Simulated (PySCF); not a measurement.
# C4H5NS: NMR shifts at several levels of theory, part 2 of 2

PySCF 2.14.0. Atoms count from 0.

## 5. Shielding tensors: B97-D/pcSseg-2

What the job is given:

```
{"job": {"kind": "nmr", "xc": "B97-D", "basis": "pcSseg-2", "pop": false}, "charge": 0, "multiplicity": 1}
N      1.792257    -0.175851     0.255082
C      0.471976     0.076721    -0.013094
C     -0.590548    -0.766269     0.456888
C     -1.827376    -0.326402     0.071567
S     -1.736185     1.106122    -0.860410
C     -0.016058     1.139193    -0.747531
H      2.059104    -0.977945     0.799657
H      2.517575     0.431409    -0.086946
H     -0.428918    -1.663041     1.058021
H     -2.792185    -0.779895     0.294018
H      0.551812     1.935280    -1.225525
```

Level: GIAO B97-D/pcSseg-2 NMR shielding, non-relativistic, gas phase.

Output:

```text
coarse grid: 10136 points
cycle   1  E = -608.2283632754  dE =  8.679e-01  |g| = 5.565e-01  |ddm| = 2.554e+00
cycle   2  E = -608.0695035073  dE =  1.589e-01  |g| = 9.525e-01  |ddm| = 1.129e+00
cycle   3  E = -608.2963291979  dE = -2.268e-01  |g| = 1.878e-01  |ddm| = 8.992e-01
cycle   4  E = -608.3065814485  dE = -1.025e-02  |g| = 6.344e-02  |ddm| = 2.414e-01
cycle   5  E = -608.3074802392  dE = -8.988e-04  |g| = 2.700e-02  |ddm| = 5.913e-02
cycle   6  E = -608.3076302538  dE = -1.500e-04  |g| = 1.081e-02  |ddm| = 2.502e-02
cycle   7  E = -608.3076547437  dE = -2.449e-05  |g| = 4.827e-03  |ddm| = 1.099e-02
cycle   8  E = -608.3076609124  dE = -6.169e-06  |g| = 9.843e-04  |ddm| = 4.213e-03
final grid: 94432 points
cycle   9  E = -608.3128334381  dE = -1.196e-04  |g| = 1.156e-02  |ddm| = 1.021e-01
cycle  10  E = -608.3127190586  dE =  1.144e-04  |g| = 2.235e-02  |ddm| = 2.706e-02
cycle  11  E = -608.3128499024  dE = -1.308e-04  |g| = 5.263e-03  |ddm| = 2.379e-02
cycle  12  E = -608.3128574117  dE = -7.509e-06  |g| = 1.962e-03  |ddm| = 5.449e-03
cycle  13  E = -608.3128583852  dE = -9.735e-07  |g| = 4.018e-04  |ddm| = 1.555e-03
cycle  14  E = -608.3128584204  dE = -3.520e-08  |g| = 1.594e-04  |ddm| = 3.845e-04
cycle  15  E = -608.3128584264  dE = -5.968e-09  |g| = 5.893e-05  |ddm| = 1.402e-04
cycle  16  E = -608.3128584272  dE = -7.907e-10  |g| = 1.613e-05  |ddm| = 4.898e-05
converged SCF energy = -608.3128584272

GIAO shielding tensors (ppm)
atom      isotropic    diamagn.    paramagn.     s11        s22        s33       span
  0 N      196.476     315.046    -118.570    154.355    177.447    257.627    103.272
  1 C       31.409     252.147    -220.737    -37.052     17.346    113.934    150.985
  2 C       60.116     254.639    -194.523     -9.342     56.254    133.434    142.775
  3 C       50.353     256.085    -205.732    -37.168     48.463    139.763    176.931
  4 S      281.866    1057.823    -775.957    149.697    335.785    360.117    210.420
  5 C       84.667     259.074    -174.407     29.121     91.174    133.706    104.585
  6 H       27.814      31.766      -3.952     21.099     26.507     35.837     14.738
  7 H       27.834      31.328      -3.493     21.283     26.601     35.619     14.337
  8 H       24.992      32.423      -7.431     22.511     24.957     27.508      4.997
  9 H       24.514      29.729      -5.215     22.282     24.451     26.809      4.526
 10 H       25.888      32.288      -6.400     22.636     26.973     28.056      5.420
```

Run time: 51 s. Hardware: 1 thread of Intel Xeon Platinum 8488C, shared host; peak memory 0.93 GiB.

In short: δ C1 147.6, C3 128.7, C2 118.9, C5 94.4, H9 6.88, H8 6.40 ppm.

## 6. Nuclear shieldings: B3LYP/pcSseg-2

Settings changed since step 5:

```diff
@@ -1,2 +1,2 @@
-{"job": {"kind": "nmr", "xc": "B97-D", "basis": "pcSseg-2", "pop": false}, "charge": 0, "multiplicity": 1}
+{"job": {"kind": "nmr", "xc": "B3LYP", "basis": "pcSseg-2", "pop": false}, "charge": 0, "multiplicity": 1}
 N      1.792257    -0.175851     0.255082
```

With the program's defaults for keys left out, this is: GIAO B3LYP/pcSseg-2 NMR shielding, non-relativistic, gas phase.

Output:

```text
coarse grid: 10136 points
cycle   1  E = -608.4218107711  dE =  1.015e+00  |g| = 4.561e-01  |ddm| = 2.490e+00
cycle   2  E = -608.3799404017  dE =  4.187e-02  |g| = 6.084e-01  |ddm| = 7.866e-01
cycle   3  E = -608.4694390162  dE = -8.950e-02  |g| = 1.024e-01  |ddm| = 5.189e-01
cycle   4  E = -608.4720569398  dE = -2.618e-03  |g| = 4.748e-02  |ddm| = 1.401e-01
cycle   5  E = -608.4725990632  dE = -5.421e-04  |g| = 1.214e-02  |ddm| = 3.835e-02
cycle   6  E = -608.4726291173  dE = -3.005e-05  |g| = 4.458e-03  |ddm| = 1.145e-02
cycle   7  E = -608.4726330859  dE = -3.969e-06  |g| = 1.382e-03  |ddm| = 3.486e-03
final grid: 94432 points
cycle   8  E = -608.4853681221  dE = -5.395e-05  |g| = 6.477e-03  |ddm| = 5.304e-02
cycle   9  E = -608.4853489007  dE =  1.922e-05  |g| = 1.083e-02  |ddm| = 1.150e-02
cycle  10  E = -608.4853768878  dE = -2.799e-05  |g| = 1.749e-03  |ddm| = 8.494e-03
cycle  11  E = -608.4853777068  dE = -8.190e-07  |g| = 3.744e-04  |ddm| = 1.669e-03
cycle  12  E = -608.4853777371  dE = -3.025e-08  |g| = 1.254e-04  |ddm| = 3.602e-04
cycle  13  E = -608.4853777407  dE = -3.615e-09  |g| = 4.083e-05  |ddm| = 1.435e-04
cycle  14  E = -608.4853777410  dE = -3.313e-10  |g| = 1.494e-05  |ddm| = 3.619e-05
converged SCF energy = -608.4853777410

GIAO shielding tensors (ppm)
atom      isotropic    diamagn.    paramagn.     s11        s22        s33       span
  0 N      198.530     314.537    -116.008    155.378    178.773    261.439    106.061
  1 C       24.270     249.895    -225.625    -53.115     10.261    115.665    168.780
  2 C       54.373     253.119    -198.746    -21.878     51.057    133.940    155.819
  3 C       41.344     255.100    -213.756    -55.828     39.012    140.849    196.677
  4 S      268.721    1056.946    -788.225    121.240    330.931    353.991    232.751
  5 C       78.921     257.911    -178.989     16.586     85.923    134.255    117.669
  6 H       27.816      31.847      -4.031     20.959     26.502     35.986     15.026
  7 H       27.799      31.458      -3.659     21.057     26.635     35.705     14.649
  8 H       24.928      32.404      -7.476     22.309     24.792     27.681      5.372
  9 H       24.339      29.884      -5.545     22.132     24.254     26.631      4.499
 10 H       25.759      32.360      -6.602     22.447     26.818     28.011      5.564
```

It took 38 s on 1 thread of Intel Xeon Platinum 8488C, shared host; peak memory 1.1 GiB.

This run: δ C1 154.9, C3 137.8, C2 124.8, C5 100.3, H9 7.05, H8 6.46 ppm.

## 7. Shielding tensors: PBE0/pcSseg-2

Settings changed since step 6:

```diff
@@ -1,2 +1,2 @@
-{"job": {"kind": "nmr", "xc": "B3LYP", "basis": "pcSseg-2", "pop": false}, "charge": 0, "multiplicity": 1}
+{"job": {"kind": "nmr", "xc": "PBE0", "basis": "pcSseg-2", "pop": false}, "charge": 0, "multiplicity": 1}
 N      1.792257    -0.175851     0.255082
```

Level: GIAO PBE0/pcSseg-2 NMR shielding, non-relativistic, gas phase.

Output:

```text
coarse grid: 10136 points
cycle   1  E = -608.0308358752  dE =  1.059e+00  |g| = 3.989e-01  |ddm| = 2.511e+00
cycle   2  E = -608.0132855580  dE =  1.755e-02  |g| = 4.778e-01  |ddm| = 6.389e-01
cycle   3  E = -608.0677222950  dE = -5.444e-02  |g| = 8.533e-02  |ddm| = 4.017e-01
cycle   4  E = -608.0694673046  dE = -1.745e-03  |g| = 4.188e-02  |ddm| = 1.171e-01
cycle   5  E = -608.0698995168  dE = -4.322e-04  |g| = 9.294e-03  |ddm| = 3.399e-02
cycle   6  E = -608.0699172686  dE = -1.775e-05  |g| = 3.453e-03  |ddm| = 8.818e-03
cycle   7  E = -608.0699196524  dE = -2.384e-06  |g| = 8.964e-04  |ddm| = 2.542e-03
final grid: 94432 points
cycle   8  E = -608.0775277136  dE = -6.040e-05  |g| = 9.804e-03  |ddm| = 4.489e-02
cycle   9  E = -608.0774902824  dE =  3.743e-05  |g| = 1.528e-02  |ddm| = 1.827e-02
cycle  10  E = -608.0775494972  dE = -5.921e-05  |g| = 2.012e-03  |ddm| = 1.316e-02
cycle  11  E = -608.0775505754  dE = -1.078e-06  |g| = 4.011e-04  |ddm| = 1.810e-03
cycle  12  E = -608.0775506107  dE = -3.522e-08  |g| = 1.287e-04  |ddm| = 3.883e-04
cycle  13  E = -608.0775506137  dE = -3.022e-09  |g| = 7.166e-05  |ddm| = 1.440e-04
cycle  14  E = -608.0775506149  dE = -1.203e-09  |g| = 1.421e-05  |ddm| = 5.391e-05
cycle  15  E = -608.0775506149  dE = -4.377e-11  |g| = 4.014e-06  |ddm| = 1.141e-05
converged SCF energy = -608.0775506149

GIAO shielding tensors (ppm)
atom      isotropic    diamagn.    paramagn.     s11        s22        s33       span
  0 N      202.433     316.184    -113.751    159.243    185.184    262.872    103.630
  1 C       30.374     251.925    -221.551    -45.982     16.520    120.586    166.568
  2 C       59.046     254.981    -195.934    -16.728     54.745    139.122    155.849
  3 C       46.897     256.338    -209.441    -49.301     43.183    146.809    196.110
  4 S      296.727    1056.879    -760.152    153.332    353.054    383.795    230.463
  5 C       84.189     259.631    -175.442     22.005     90.578    139.984    117.979
  6 H       27.637      31.584      -3.947     20.629     26.157     36.124     15.495
  7 H       27.621      31.084      -3.463     20.717     26.296     35.849     15.133
  8 H       24.719      32.060      -7.342     21.906     24.737     27.512      5.606
  9 H       24.111      29.533      -5.422     21.715     24.132     26.487      4.772
 10 H       25.552      32.078      -6.527     22.017     26.798     27.840      5.822
```

Wall time 39 s (1 thread of Intel Xeon Platinum 8488C, shared host); peak memory 1.1 GiB.

This run: δ C1 153.8, C3 137.2, C2 125.1, C5 99.9, H9 7.13, H8 6.53 ppm.

## 8. NMR shieldings: mPW1PW91/pcSseg-2

Settings changed since step 7:

```diff
@@ -1,2 +1,2 @@
-{"job": {"kind": "nmr", "xc": "PBE0", "basis": "pcSseg-2", "pop": false}, "charge": 0, "multiplicity": 1}
+{"job": {"kind": "nmr", "xc": "mPW1PW91", "basis": "pcSseg-2", "pop": false}, "charge": 0, "multiplicity": 1}
 N      1.792257    -0.175851     0.255082
```

Method: GIAO mPW1PW91/pcSseg-2 NMR shielding, non-relativistic, gas phase.

Output:

```text
coarse grid: 10136 points
cycle   1  E = -608.3862407038  dE =  1.059e+00  |g| = 4.029e-01  |ddm| = 2.496e+00
cycle   2  E = -608.3694636424  dE =  1.678e-02  |g| = 4.794e-01  |ddm| = 6.431e-01
cycle   3  E = -608.4240511410  dE = -5.459e-02  |g| = 8.567e-02  |ddm| = 4.022e-01
cycle   4  E = -608.4258118823  dE = -1.761e-03  |g| = 4.181e-02  |ddm| = 1.172e-01
cycle   5  E = -608.4262423926  dE = -4.305e-04  |g| = 9.460e-03  |ddm| = 3.402e-02
cycle   6  E = -608.4262608990  dE = -1.851e-05  |g| = 3.429e-03  |ddm| = 8.968e-03
cycle   7  E = -608.4262632627  dE = -2.364e-06  |g| = 8.947e-04  |ddm| = 2.542e-03
final grid: 94432 points
cycle   8  E = -608.4336596710  dE = -5.651e-05  |g| = 7.386e-03  |ddm| = 4.419e-02
cycle   9  E = -608.4336392188  dE =  2.045e-05  |g| = 1.142e-02  |ddm| = 1.340e-02
cycle  10  E = -608.4336716020  dE = -3.238e-05  |g| = 1.572e-03  |ddm| = 9.654e-03
cycle  11  E = -608.4336722576  dE = -6.556e-07  |g| = 3.610e-04  |ddm| = 1.465e-03
cycle  12  E = -608.4336722864  dE = -2.881e-08  |g| = 1.110e-04  |ddm| = 3.362e-04
cycle  13  E = -608.4336722890  dE = -2.511e-09  |g| = 5.973e-05  |ddm| = 1.343e-04
cycle  14  E = -608.4336722898  dE = -8.326e-10  |g| = 1.216e-05  |ddm| = 4.499e-05
converged SCF energy = -608.4336722898

GIAO shielding tensors (ppm)
atom      isotropic    diamagn.    paramagn.     s11        s22        s33       span
  0 N      201.674     315.705    -114.030    158.716    184.635    261.673    102.957
  1 C       29.540     251.702    -222.162    -47.190     15.729    120.081    167.271
  2 C       58.212     254.711    -196.499    -18.034     54.061    138.609    156.644
  3 C       45.852     256.330    -210.478    -50.787     42.242    146.102    196.889
  4 S      292.342    1057.081    -764.739    147.769    349.597    379.661    231.892
  5 C       83.164     259.501    -176.337     20.688     89.503    139.303    118.615
  6 H       27.704      31.564      -3.860     20.702     26.240     36.169     15.467
  7 H       27.691      31.094      -3.403     20.787     26.384     35.901     15.114
  8 H       24.787      32.091      -7.304     21.974     24.810     27.579      5.605
  9 H       24.174      29.541      -5.368     21.790     24.190     26.541      4.752
 10 H       25.618      32.068      -6.450     22.084     26.872     27.899      5.816
```

Wall time 38 s (1 thread of Intel Xeon Platinum 8488C, shared host); peak memory 1.1 GiB.

This run: δ C1 154.0, C3 137.7, C2 125.3, C5 100.4, H9 7.12, H8 6.51 ppm.

## 9. Run by run: NMR shifts

Shifts (ppm) of some atoms, chosen among heavy atoms and hydrogens apart, with basis size and wall time:

```csv
run,C1,C3,C2,C5,H9,H10,S4,functions,time
KT2/pcSseg-2,143.9,123.7,114.8,89.8,6.86,5.53,205,293,53 s
KT3/pcSseg-2,142.1,122.5,113.9,89.3,6.85,5.50,200,293,52 s
B97-D/pcSseg-2,147.6,128.7,118.9,94.4,6.88,5.51,222,293,51 s
B3LYP/pcSseg-2,154.9,137.8,124.8,100.3,7.05,5.63,223,293,38 s
PBE0/pcSseg-2,153.8,137.2,125.1,99.9,7.13,5.69,206,293,39 s
mPW1PW91/pcSseg-2,154.0,137.7,125.3,100.4,7.12,5.67,207,293,38 s
```

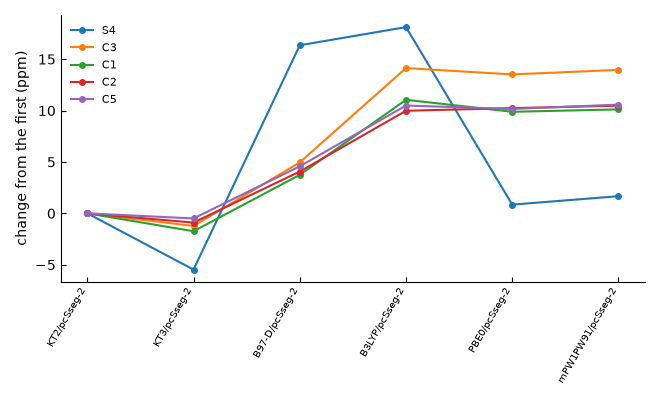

How five of the tabulated atoms move from run to run.

## 10. Summary of results

What follows sums up all 2 parts.

| quantity | value |
| --- | --- |
| point group | Cs |
| rotational constants (main isotopes) | 7.16, 2.52, 1.86 GHz |
| 13C shifts against TMS (KT2/pcSseg-2) | 143.9, 123.7, 114.8, 89.8 ppm |
| 1H shifts against TMS (KT2/pcSseg-2, means over atoms taken as alike) | 6.86, 6.42, 5.53, 3.61 ppm |
| 15N shifts against NH3 (KT2/pcSseg-2) | 61.0 ppm |
| 33S shifts against CS2 (KT2/pcSseg-2) | 205 ppm |
| range of the shift of S4 | 200 to 223 ppm |

In words: Single values in the summary come from the first run of each kind that ended normally (KT2/pcSseg-2), which need not be the best level. Over 5 steps the energy fell by 0.055 eV; of the close pairs, N0–C1 changed most, 1.343 to 1.371 Å. At KT2/pcSseg-2: The widest tensor belongs to S4: span 204 ppm, with a paramagnetic part of -739 ppm. NICS(1)zz of -24 ppm above the planar ring from C1 marks a diatropic (aromatic) ring current. Across the 6 runs the shift of S4 moves most, between 200 (KT3/pcSseg-2) and 223 ppm (B3LYP/pcSseg-2).
